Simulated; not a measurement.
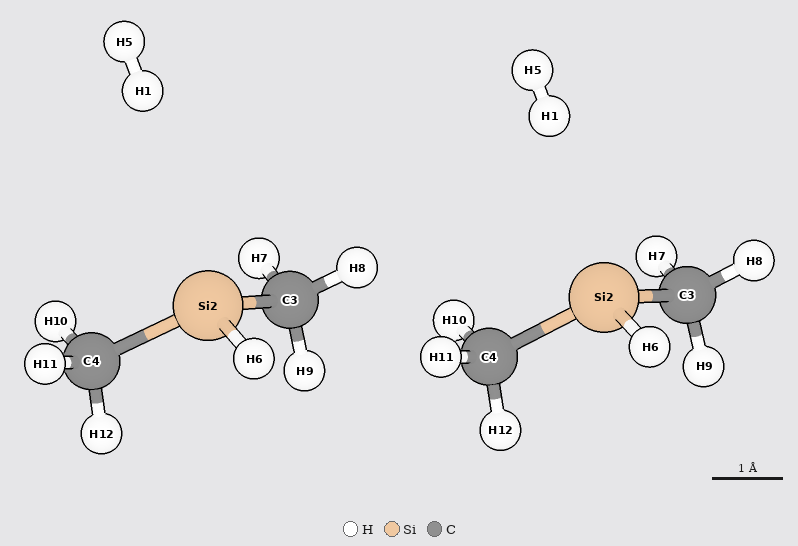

Two geometries of C2H9Si (multiplicity 2), drawn at one scale. One is the start of a relaxation, the other its converged end. A ball-and-stick model, seen at a tilt.

Level of theory: UKS PBE-D4/6-31G*. Set-up: collinear spin; force threshold 0.03 eV/Å; at most 50 steps.

### Which of the two is the end point?

The left one is the relaxed one. The run was meant to prepare an end point of a later path (reaction) calculation, from a guessed geometry; whether the relaxed structure still is that end point isn't judged here. H5 moves most after the best rigid fit: 0.43 Å. By element the largest moves are H 0.43 Å, Si 0.12 Å, C 0.07 Å. Among the contacts that change: H1–H5 0.700 → 0.753 Å. Over 4 accepted moves (5 points after the start) the energy falls by 2.09 kcal/mol. The largest force component goes from 1.9 to 0.0078 eV/Å. The line search rejected the trial step at point 3 of the run, counted from 0.

Limits of the set-up: the start holds two separate molecules, 2.7 Å apart at their closest, whose relative position is a soft coordinate.

Time and hardware: the PBE-D4/6-31G* relaxation behind this (12 atoms in its input) took 12 s (wall time) on 2 threads of Intel Xeon Platinum 8259CL (Skylake/Cascade Lake), with a peak memory of 0.15 GiB. The host was shared with other jobs. The program was a development build.
